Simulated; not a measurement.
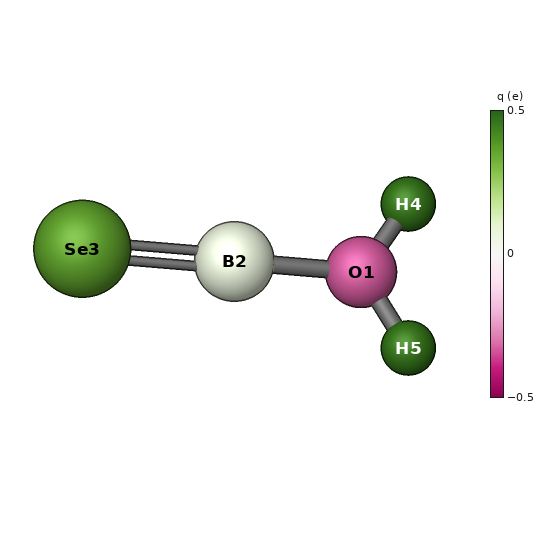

Atoms are coloured by their Mulliken charges. The species has charge +1 and is a spin singlet. The computed structure is the end point of a PBE0-D4/def2-TZVP optimisation. No frequency run is at hand to confirm it as a minimum. Method: RKS PBE0-D4/def2-TZVP.

> Which atom carries the highest charge (most positive or least negative)?

H4, H5 (0.45 e).

> And the lowest?

O1 (−0.33 e).

Give the Mulliken charges atom by atom.

```tsv
atom	value (e)
O1	−0.33
B2	0.06
Se3	0.36
H4	0.45
H5	0.45
```

Mulliken values depend strongly on the basis set and can even reverse the polarity of a bond.

Run time: the PBE0-D4/def2-TZVP relaxation behind this (5 atoms in its input) took 23 s on 2 threads of Arm Neoverse N1. The host was shared with other jobs. The program was a development build.
